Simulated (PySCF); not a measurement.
**Geometry relaxation, with input and output: C3H10Si**

The run: geometry relaxation of C3H10Si, SMILES CC(C)[SiH3]. Method and program: PBE0-D3(BJ)/def2-SVP geometry optimisation, gas phase (PySCF 2.14.0).

It belongs to a series of runs on one base structure; here: H on Si replaced by iPr.

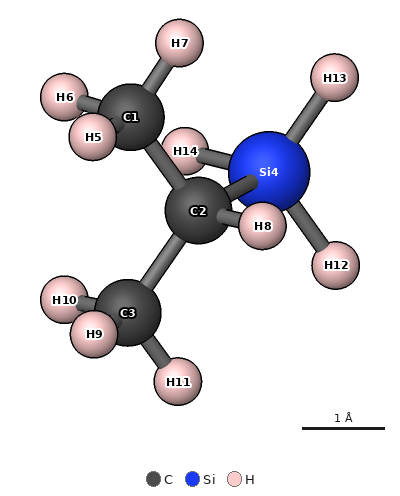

*The input geometry (ball-and-stick view, seen at a tilt; atoms are numbered from 1 in the order of the input).*

Bond lengths as drawn: C–C 1.50 to 1.53 Å, C–H 1.07 to 1.12 Å, C–Si 1.95 Å and H–Si 1.44 to 1.47 Å.

Input file
```
{"job": {"xc": "PBE0", "basis": "def2-SVP", "d3": "d3bj", "grid": 1, "shake": 0.01, "kind": "geom"}, "charge": 0, "multiplicity": 1}
C     -0.509070     1.246600    -0.768020
C     -0.203190     0.163950     0.227020
C     -1.106010    -1.050300    -0.028800
Si     1.687300    -0.291980     0.167750
H     -1.582570     1.548170    -0.712300
H     -0.343510     0.940090    -1.792010
H      0.083960     2.156450    -0.588990
H     -0.413360     0.554370     1.226050
H     -2.141210    -0.773000     0.072530
H     -0.912910    -1.454160    -1.005610
H     -0.893050    -1.835800     0.714670
H      1.927510    -1.327690     1.179530
H      2.427990     0.907130     0.450140
H      1.970950    -0.798920    -1.154700
```

The first line tells a small driver script what to run in PySCF; the rest is the geometry in Å.

Run on 1 CPU thread, shared host.

Command:
```bash
OMP_NUM_THREADS=1 python <driver script> task.json out
```

The program's output
```
step   0  E = -409.37580167  max force = 0.040676
step   1  E = -409.38223870  max force = 0.003560
step   2  E = -409.38235209  max force = 0.000461
step   3  E = -409.38236056  max force = 0.000266
optimisation converged
```

Trajectory as extended XYZ (Å, eV, eV/Å), 4 frames, from step=0 to step=3
```
14
Properties=species:S:1:pos:R:3:forces:R:3 step=0 energy=-11139.68297
C    -0.5091    1.2466   -0.7680   -0.6911   1.0308   0.2918
C    -0.2032    0.1640    0.2270    0.5293  -0.7328  -0.3274
C    -1.1060   -1.0503   -0.0288    1.2360   0.1770   1.2725
Si    1.6873   -0.2920    0.1678   -2.0917  -0.0459   0.5113
H    -1.5826    1.5482   -0.7123    0.3498  -0.0734   0.0092
H    -0.3435    0.9401   -1.7920    0.2195  -0.2756  -0.6825
H     0.0840    2.1564   -0.5890    0.0263   0.0633  -0.0522
H    -0.4134    0.5544    1.2261    0.0403   0.0641   0.4307
H    -2.1412   -0.7730    0.0725   -0.8995   0.1595  -0.0834
H    -0.9129   -1.4542   -1.0056   -0.0299  -0.4027  -0.9019
H    -0.8931   -1.8358    0.7147   -0.1221  -0.1078  -0.0836
H     1.9275   -1.3277    1.1795    0.2928  -0.3772   0.3376
H     2.4280    0.9071    0.4501    0.7775   0.8757   0.1965
H     1.9709   -0.7989   -1.1547    0.3629  -0.3549  -0.9186
14
Properties=species:S:1:pos:R:3:forces:R:3 step=1 energy=-11139.85813
C    -0.3160    1.2717   -0.5837    0.0642  -0.0982  -0.1330
C     0.0300    0.1499    0.3952    0.0946   0.0676   0.1327
C    -0.8485   -1.0793    0.1835   -0.1215   0.0070  -0.1831
Si    1.8819   -0.2850    0.3127   -0.0994   0.1432  -0.0489
H    -1.3757    1.5578   -0.4957   -0.0593   0.0218   0.0113
H    -0.1526    0.9561   -1.6308   -0.0060   0.0196   0.0843
H     0.2887    2.1751   -0.4148    0.0156   0.0289   0.0196
H    -0.1450    0.5296    1.4229    0.0624  -0.0540  -0.0724
H    -1.9205   -0.8150    0.2671    0.1235  -0.0555  -0.0273
H    -0.6923   -1.5098   -0.8244   -0.0513   0.0391   0.1235
H    -0.6446   -1.8721    0.9170    0.0205  -0.0429   0.0502
H     2.2457   -1.3300    1.3191   -0.0188  -0.0138   0.0090
H     2.7060    0.9421    0.5781   -0.0254  -0.0843  -0.0258
H     2.2195   -0.8036   -1.0554    0.0009   0.0217   0.0599
14
Properties=species:S:1:pos:R:3:forces:R:3 step=2 energy=-11139.86121
C    -0.3151    1.2721   -0.5849   -0.0121  -0.0108  -0.0237
C     0.0314    0.1522    0.3954   -0.0157   0.0144   0.0160
C    -0.8453   -1.0811    0.1830   -0.0058  -0.0066  -0.0140
Si    1.8747   -0.2785    0.3105   -0.0025   0.0172  -0.0093
H    -1.3765    1.5593   -0.4969    0.0049   0.0058  -0.0013
H    -0.1505    0.9559   -1.6290    0.0024   0.0003   0.0110
H     0.2900    2.1763   -0.4146   -0.0065   0.0044   0.0056
H    -0.1371    0.5276    1.4227    0.0107  -0.0121  -0.0022
H    -1.9153   -0.8252    0.2683    0.0104  -0.0025   0.0016
H    -0.6943   -1.5119   -0.8214    0.0004   0.0058   0.0115
H    -0.6349   -1.8737    0.9179    0.0036   0.0022   0.0022
H     2.2297   -1.3268    1.3176   -0.0042  -0.0071   0.0040
H     2.7054    0.9388    0.5752    0.0043  -0.0112  -0.0046
H     2.2143   -0.7977   -1.0532    0.0100   0.0001   0.0034
14
Properties=species:S:1:pos:R:3:forces:R:3 step=3 energy=-11139.86144
C    -0.3183    1.2726   -0.5855   -0.0052  -0.0027   0.0025
C     0.0309    0.1536    0.3952   -0.0086   0.0137  -0.0080
C    -0.8431   -1.0815    0.1836    0.0062  -0.0080   0.0059
Si    1.8744   -0.2769    0.3093    0.0005  -0.0029   0.0001
H    -1.3801    1.5587   -0.4981    0.0015  -0.0011  -0.0001
H    -0.1523    0.9563   -1.6289    0.0028  -0.0011  -0.0016
H     0.2843    2.1784   -0.4147   -0.0039   0.0009   0.0020
H    -0.1358    0.5270    1.4230    0.0042   0.0000   0.0047
H    -1.9131   -0.8285    0.2706   -0.0045   0.0018   0.0028
H    -0.6924   -1.5118   -0.8205    0.0025  -0.0019  -0.0045
H    -0.6291   -1.8733    0.9186    0.0001   0.0015  -0.0018
H     2.2252   -1.3269    1.3168   -0.0028  -0.0011  -0.0001
H     2.7090    0.9367    0.5745    0.0040   0.0018   0.0000
H     2.2170   -0.7970   -1.0532    0.0031  -0.0007  -0.0020
```

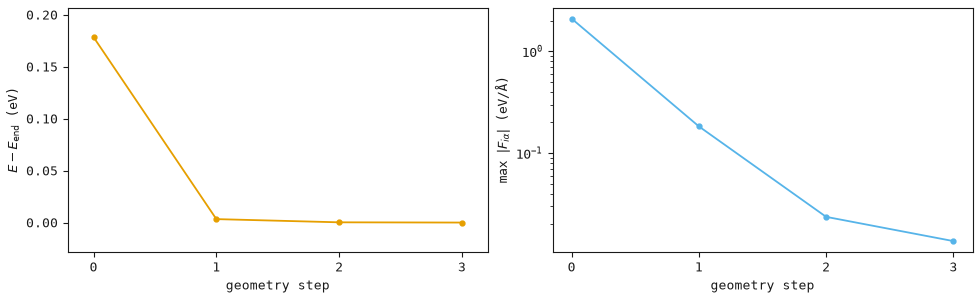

*Progress of the relaxation, step by step (steps are counted from 0).*

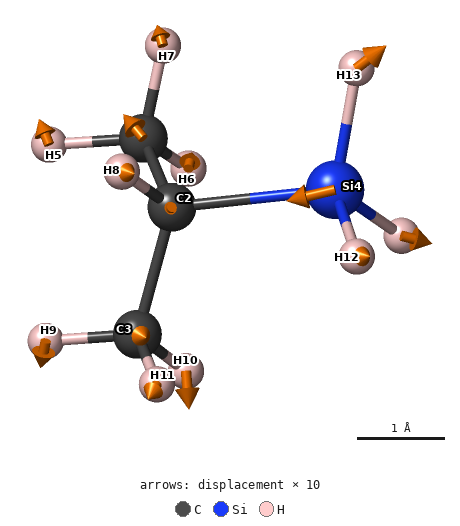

*The starting structure with the displacements as orange arrows, magnified 10 times (ball-and-stick view, seen at a tilt). The two geometries are laid on each other by the best rigid fit.*

The energy falls by 0.178 eV in 3 geometry steps. The largest force component goes from 2.1 to 0.014 eV/Å. The largest move after the best rigid fit is that of Si4, 0.058 Å. By element the largest moves are Si 0.058 Å, H 0.045 Å, C 0.040 Å. Among the contacts that change: Si4–H13 1.437 → 1.497 Å, C2–Si4 1.946 → 1.895 Å, Si4–H12 1.468 → 1.497 Å, C3–H10 1.074 → 1.103 Å. Among the angles that change: H9–C3–H10 110.8° → 107.1°, H13–Si4–H14 111.8° → 108.4°, C2–Si4–H12 107.7° → 110.9°. (Atoms are counted from 1 in the order of the input.)

Key numbers

| quantity | value |
| --- | --- |
| outcome | converged |
| total energy | −409.382361 hartree |
| dipole moment | 0.86 D |
| point group | Cs |
| wall time | 12 s |
| peak memory | 0.47 GiB |

Hardware used: one thread of Arm Neoverse V2. The machine was shared with other jobs.
